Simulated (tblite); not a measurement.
## Geometry relaxation, with input and output: C6H9NSi (charge +1)

The run: geometry relaxation of C6H9NSi, charge +1, multiplicity 2, SMILES [CH2+][CH]C1=NCC([SiH3])=C1. Method and program: GFN2-xTB geometry optimisation, gas phase (tblite 0.8.0).

It belongs to a series of runs on one base structure; here: electron removed.

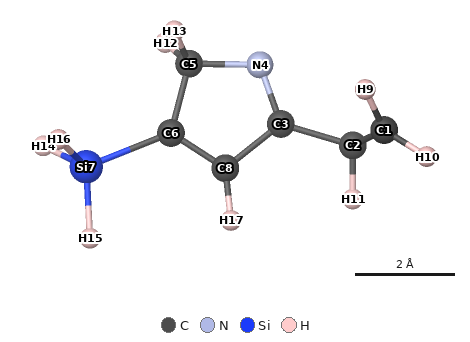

*The structure as given in the input (ball-and-stick view, seen on its broad side; atoms are numbered from 1 in the order of the input).*

**Input**
```
{"job": {"kind": "relax", "xc": "GFN2-xTB", "basis": "xTB"}, "charge": 1, "multiplicity": 2}
C     -3.302500     0.282000     0.024800
C     -2.420100    -0.884700    -0.138500
C     -1.009800    -0.577700     0.345800
N     -0.621500    -0.571100     1.571800
C      0.772200    -0.229800     1.638800
C      1.154500    -0.010600     0.226600
Si     2.834200     0.474000    -0.414300
C      0.097800    -0.211900    -0.528900
H     -3.084500     1.030800     0.797300
H     -4.195300     0.458600    -0.579100
H     -2.318700    -1.204400    -1.200200
H      1.388700    -0.973000     2.166400
H      0.867800     0.731500     2.228700
H      3.871500    -0.383200     0.141400
H      2.831300     0.365600    -1.862500
H      3.120500     1.859100     0.036300
H      0.006900    -0.143300    -1.604700
```

The first line tells a small driver script what to run in tblite; the rest is the geometry in Å.

Launched with:
```bash
OMP_NUM_THREADS=1 python <driver script> task.json out
```

**Log**
```
step      E/eV     max force
  0    -584.78976    5.922
  1    -585.44846    3.202
  2    -585.74536    2.330
  3    -585.87356    0.995
  4    -585.93538    0.684
  5    -585.97972    0.432
  6    -585.99800    0.395
  7    -586.01413    0.305
  8    -586.02318    0.260
  9    -586.03105    0.204
 10    -586.03674    0.238
 11    -586.04294    0.240
 12    -586.05084    0.269
 13    -586.06053    0.257
 14    -586.06963    0.234
 15    -586.07623    0.193
 16    -586.08165    0.175
 17    -586.08654    0.163
 18    -586.09140    0.161
 19    -586.09545    0.143
 20    -586.09803    0.103
 21    -586.09971    0.107
 22    -586.10147    0.131
 23    -586.10361    0.129
 24    -586.10580    0.105
 25    -586.10791    0.126
 26    -586.11016    0.125
 27    -586.11273    0.152
 28    -586.11537    0.133
 29    -586.11764    0.104
 30    -586.11944    0.115
 31    -586.12125    0.124
 32    -586.12346    0.117
 33    -586.12620    0.131
 34    -586.12938    0.137
 35    -586.13276    0.141
 36    -586.13561    0.147
 37    -586.13735    0.093
 38    -586.13833    0.073
 39    -586.13910    0.074
 40    -586.13993    0.066
 41    -586.14079    0.076
 42    -586.14163    0.061
 43    -586.14256    0.067
 44    -586.14376    0.093
 45    -586.14540    0.092
 46    -586.14750    0.126
 47    -586.15011    0.179
 48    -586.15334    0.207
 49    -586.15728    0.174
 50    -586.16126    0.152
 51    -586.16497    0.173
 52    -586.16823    0.152
 53    -586.17177    0.174
 54    -586.17576    0.161
 55    -586.18133    0.148
 56    -586.18549    0.184
 57    -586.19027    0.169
 58    -586.19464    0.291
 59    -586.19972    0.246
 60    -586.20389    0.229
 61    -586.20763    0.153
 62    -586.21161    0.149
 63    -586.21628    0.211
 64    -586.22123    0.240
 65    -586.22189    0.332
 66    -586.22699    0.117
 67    -586.22845    0.100
 68    -586.23067    0.108
 69    -586.23196    0.109
 70    -586.23368    0.100
 71    -586.23543    0.102
 72    -586.23715    0.110
 73    -586.23891    0.138
 74    -586.24019    0.083
 75    -586.24097    0.052
 76    -586.24148    0.077
 77    -586.24207    0.069
 78    -586.24291    0.088
 79    -586.24377    0.078
 80    -586.24430    0.048
 81    -586.24453    0.037
 82    -586.24468    0.034
 83    -586.24485    0.035
 84    -586.24504    0.038
 85    -586.24525    0.035
 86    -586.24548    0.040
 87    -586.24572    0.036
 88    -586.24597    0.046
 89    -586.24625    0.059
 90    -586.24660    0.064
 91    -586.24705    0.057
 92    -586.24749    0.048
 93    -586.24784    0.040
 94    -586.24806    0.045
 95    -586.24825    0.040
 96    -586.24842    0.032
 97    -586.24860    0.031
 98    -586.24873    0.035
 99    -586.24894    0.036
100    -586.24922    0.041
101    -586.24961    0.037
102    -586.24991    0.027
103    -586.25002    0.014
104    -586.25005    0.010
105    -586.25007    0.012
106    -586.25010    0.014
107    -586.25014    0.010
108    -586.25016    0.010
109    -586.25017    0.009
```

**Trajectory as extended XYZ (Å, eV, eV/Å), 6 of the 110 frames kept, from step=0 to step=109**
```
17
Properties=species:S:1:pos:R:3:forces:R:3 step=0 energy=-584.78976
C    -3.3025    0.2820    0.0248    2.0700  -2.8990  -0.0870
C    -2.4201   -0.8847   -0.1385    0.5230   5.7520  -1.3070
C    -1.0098   -0.5777    0.3458   -2.1760  -1.0350   0.7970
N    -0.6215   -0.5711    1.5718    0.8630  -0.0940  -0.5330
C     0.7722   -0.2298    1.6388   -0.5010   0.8250   1.0610
C     1.1545   -0.0106    0.2266    1.4700   0.3240   0.7890
Si    2.8342    0.4740   -0.4143    1.0060   0.6730   0.0810
C     0.0978   -0.2119   -0.5289   -1.9420  -0.6180  -1.4880
H    -3.0845    1.0308    0.7973   -0.1860  -0.6060  -0.2830
H    -4.1953    0.4586   -0.5791    0.3760  -0.4510   0.3260
H    -2.3187   -1.2044   -1.2002   -0.8260  -0.6930   1.1150
H     1.3887   -0.9730    2.1664   -0.3730   0.0930  -0.1160
H     0.8678    0.7315    2.2287   -0.0120  -0.8150  -0.3930
H     3.8715   -0.3832    0.1414    0.0430  -0.2430   0.1470
H     2.8313    0.3656   -1.8625   -0.1520  -0.0350  -0.2860
H     3.1205    1.8591    0.0363   -0.1880  -0.1900  -0.0660
H     0.0069   -0.1433   -1.6047    0.0070   0.0110   0.2430
17
Properties=species:S:1:pos:R:3:forces:R:3 step=22 energy=-586.10147
C    -3.3197    0.2745    0.0510   -0.0260  -0.0200   0.0540
C    -2.3308   -0.5525   -0.2965   -0.0270  -0.0260  -0.0050
C    -0.9993   -0.4663    0.2633   -0.0590   0.0500   0.0860
N    -0.6362   -0.4690    1.4866    0.0340   0.0670   0.0190
C     0.7480   -0.2190    1.6379    0.0360   0.0180  -0.0240
C     1.2335   -0.0254    0.2307    0.0450   0.0010   0.0060
Si    2.9534    0.5014   -0.3886   -0.0040   0.0060   0.0120
C     0.1736   -0.2269   -0.5791    0.0510   0.0140  -0.0240
H    -3.1744    1.0744    0.7594   -0.0020   0.0010   0.0030
H    -4.3113    0.1627   -0.3565    0.0080  -0.0180   0.0010
H    -2.4634   -1.3013   -1.0643   -0.0100  -0.0390  -0.0700
H     1.2432   -1.0520    2.1477   -0.0440   0.0060  -0.0220
H     0.9028    0.6653    2.2662   -0.0120  -0.0330  -0.0240
H     3.8698   -0.4849    0.1829    0.0370   0.0340   0.0350
H     2.8645    0.4021   -1.8529    0.0080  -0.0220  -0.0040
H     3.0931    1.9027    0.0099    0.0590  -0.0400   0.0470
H     0.1461   -0.1736   -1.6481   -0.0960   0.0000  -0.0890
17
Properties=species:S:1:pos:R:3:forces:R:3 step=44 energy=-586.14376
C    -3.4019    0.2008    0.1238    0.0750  -0.0040   0.0020
C    -2.3656   -0.5320   -0.2911    0.0480  -0.0020  -0.0070
C    -1.0078   -0.3685    0.1930    0.0110   0.0100  -0.0300
N    -0.6302   -0.2827    1.4237    0.0260  -0.0100  -0.0150
C     0.7633   -0.1660    1.5643    0.0100   0.0140  -0.0090
C     1.2408   -0.0323    0.1492   -0.0780   0.0050  -0.0500
Si    3.0183    0.4714   -0.3297    0.0100  -0.0180  -0.0510
C     0.1617   -0.2106   -0.6569   -0.0660  -0.0350  -0.0320
H    -3.2775    0.9930    0.8432   -0.0360  -0.0010   0.0420
H    -4.3918    0.0413   -0.2699    0.0090  -0.0160   0.0400
H    -2.4867   -1.2816   -1.0635    0.0280   0.0390  -0.0360
H     1.1750   -1.0610    2.0433   -0.0320   0.0310   0.0470
H     1.0340    0.6902    2.1862   -0.0320   0.0010   0.0580
H     3.8912   -0.4830    0.3516   -0.0280  -0.0080  -0.0100
H     2.8879    0.3680   -1.7952    0.0440   0.0060   0.0560
H     3.2556    1.8462    0.1075   -0.0040  -0.0040  -0.0220
H     0.1266   -0.1814   -1.7300    0.0150  -0.0080   0.0180
17
Properties=species:S:1:pos:R:3:forces:R:3 step=65 energy=-586.22189
C    -3.4302   -0.0666    0.3675    0.2130  -0.0350   0.0360
C    -2.3837   -0.3620   -0.4250   -0.1450  -0.0230   0.0520
C    -1.0191   -0.2201    0.0223   -0.0360   0.1510   0.0010
N    -0.6898    0.0338    1.2624   -0.0710  -0.0420  -0.0330
C     0.6930    0.0776    1.4510   -0.0480  -0.0250   0.0430
C     1.2291    0.0199    0.0454   -0.0040  -0.0140   0.0450
Si    3.0898    0.3435   -0.2746   -0.0300   0.0000   0.0090
C     0.1808   -0.2167   -0.7835    0.0230  -0.1090  -0.0230
H    -3.2785    0.3064    1.3791   -0.0460  -0.0980  -0.3140
H    -4.4463   -0.1901    0.0240    0.0990   0.0220   0.0670
H    -2.5324   -0.7139   -1.4447    0.0740   0.1200   0.2270
H     1.0221   -0.8002    2.0186    0.0130  -0.0340   0.0240
H     0.9937    0.9489    2.0371   -0.0180   0.0650  -0.0480
H     3.6881   -0.6720    0.5926    0.0560  -0.0310   0.0200
H     3.2260    0.1957   -1.7205   -0.0760  -0.0570  -0.1010
H     3.4368    1.6967    0.1417   -0.0010   0.0580   0.0590
H     0.2135   -0.3688   -1.8438   -0.0020   0.0520  -0.0650
17
Properties=species:S:1:pos:R:3:forces:R:3 step=87 energy=-586.24572
C    -3.4094   -0.1185    0.3716    0.0070  -0.0070   0.0010
C    -2.3742   -0.3151   -0.4542    0.0060   0.0150   0.0210
C    -1.0160   -0.1863    0.0054    0.0130   0.0150   0.0000
N    -0.7053    0.0451    1.2527    0.0170  -0.0090  -0.0010
C     0.6727    0.0968    1.4681    0.0010  -0.0020   0.0200
C     1.2315   -0.0054    0.0747   -0.0050   0.0310   0.0080
Si    3.0914    0.3053   -0.2647    0.0010  -0.0250   0.0030
C     0.1970   -0.2143   -0.7782    0.0080   0.0240  -0.0090
H    -3.2408    0.1759    1.3974   -0.0200  -0.0220  -0.0150
H    -4.4296   -0.2398    0.0509   -0.0060   0.0060  -0.0070
H    -2.5151   -0.5655   -1.4962    0.0060  -0.0120   0.0050
H     1.0051   -0.7384    2.0937   -0.0180  -0.0200   0.0070
H     0.9530    1.0135    1.9947    0.0030   0.0100  -0.0090
H     3.7683   -0.6962    0.5615   -0.0220   0.0170  -0.0230
H     3.1014    0.1233   -1.7222    0.0000  -0.0090   0.0010
H     3.4166    1.6710    0.1372    0.0110   0.0000  -0.0080
H     0.2463   -0.3394   -1.8428   -0.0020  -0.0130   0.0060
17
Properties=species:S:1:pos:R:3:forces:R:3 step=109 energy=-586.25017
C    -3.4260   -0.1817    0.3607   -0.0010   0.0000  -0.0020
C    -2.3666   -0.2811   -0.4515   -0.0010   0.0030   0.0000
C    -1.0164   -0.1403    0.0262   -0.0020   0.0060  -0.0020
N    -0.7024    0.0858    1.2719   -0.0030  -0.0030   0.0020
C     0.6760    0.1360    1.4891   -0.0010  -0.0010  -0.0030
C     1.2355    0.0290    0.0961   -0.0010   0.0020  -0.0030
Si    3.0969    0.2696   -0.2784   -0.0030   0.0000   0.0020
C     0.1976   -0.1676   -0.7563   -0.0030   0.0050  -0.0030
H    -3.2988    0.0264    1.4121    0.0050   0.0020   0.0040
H    -4.4327   -0.3015   -0.0013    0.0000  -0.0040   0.0000
H    -2.4826   -0.4698   -1.5098    0.0020  -0.0030   0.0010
H     0.9969   -0.6982    2.1224    0.0090   0.0020  -0.0010
H     0.9618    1.0569    2.0059   -0.0050  -0.0020   0.0020
H     3.7577   -0.7366    0.5509    0.0000   0.0000   0.0000
H     3.0573    0.0476   -1.7321    0.0030  -0.0070   0.0030
H     3.4940    1.6320    0.0647    0.0010   0.0000   0.0020
H     0.2448   -0.2946   -1.8207    0.0010   0.0010  -0.0010
```

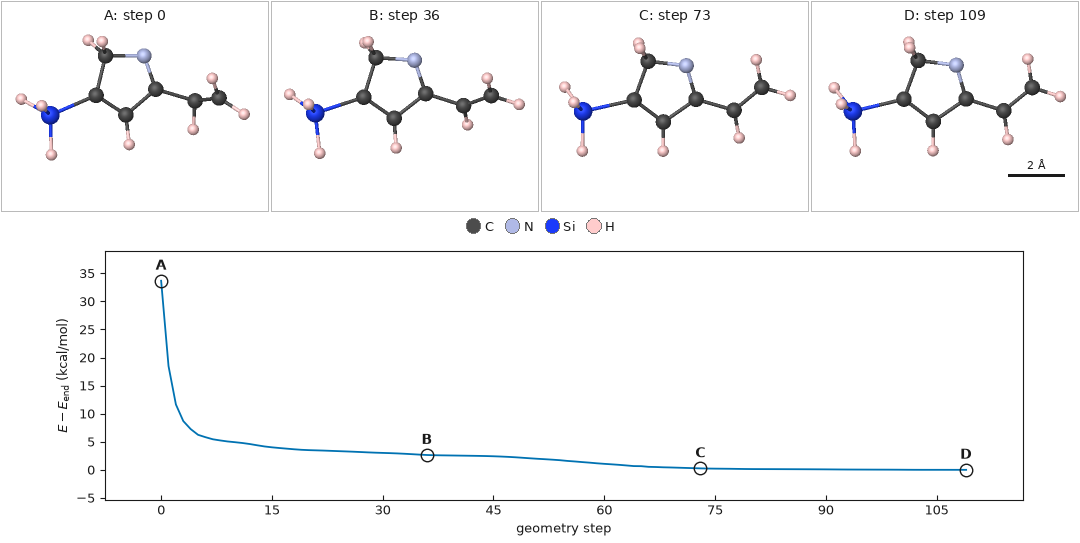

*Frames of the relaxation (ball-and-stick view, seen at a tilt) above the curves, on which the letters mark them (steps are counted from 0).*

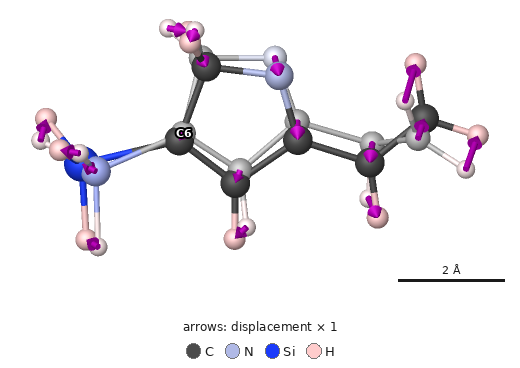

*Start (faint) and end (solid) with the displacements as pink arrows, at true length (ball-and-stick view, seen at a tilt). The two geometries are laid on each other by the best rigid fit.*

The largest move after the best rigid fit is that of H9, 1.22 Å. Largest moves by element: H 1.22 Å, N 0.70 Å, C 0.69 Å, Si 0.35 Å. Distances before and after: C1–C2 1.472 → 1.339 Å, C2–C3 1.522 → 1.439 Å, C6–Si7 1.862 → 1.914 Å, C6–C8 1.315 → 1.357 Å. Among the angles that change: C1–C2–C3 111.1° → 122.3°, C6–Si7–H15 108.8° → 98.5°, C3–C2–H11 106.1° → 116.3°. Over 109 geometry steps the energy falls by 33.7 kcal/mol. Largest force component: 5.8 eV/Å at the start, 0.009 eV/Å at the end. (Atoms are counted from 1 in the order of the input.)

**Key numbers**

| quantity | value |
| --- | --- |
| outcome | converged |
| total energy | −586.2502 eV |
| hardware | 1 CPU thread, shared host |
| wall time | 0.86 s |
| peak memory | 0.18 GiB |

Hardware used: one thread of Arm Neoverse V2. The machine was shared with other jobs.
